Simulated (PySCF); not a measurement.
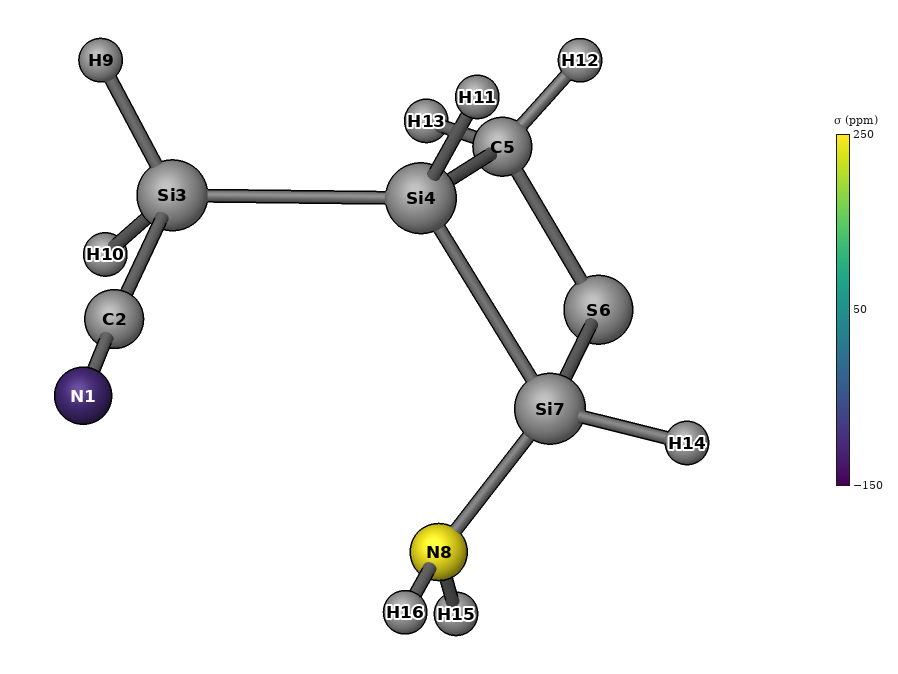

Atoms are coloured by their isotropic NMR shieldings (N only, the others grey). The computed structure is the end point of a GFN2-xTB optimisation. No frequency run is at hand to confirm it as a minimum. Properties computed with GIAO PBE0/pcSseg-1 NMR shielding, non-relativistic, gas phase (PySCF 2.14.0).

Give the isotropic NMR shieldings of the N atoms atom by atom.

```tsv
atom	σ (ppm)
N1	−100.8
N8	242.8
```

The geometry is semi-empirical. Around Si such bond lengths and angles can be off by a tenth of an ångström or more and by several degrees, and values that hang on the shape move with them.

Time and hardware: the PBE0/pcSseg-1 NMR shielding run behind this took 98 s (wall time) on one thread of Intel Xeon at 2.5 GHz. Shared host.
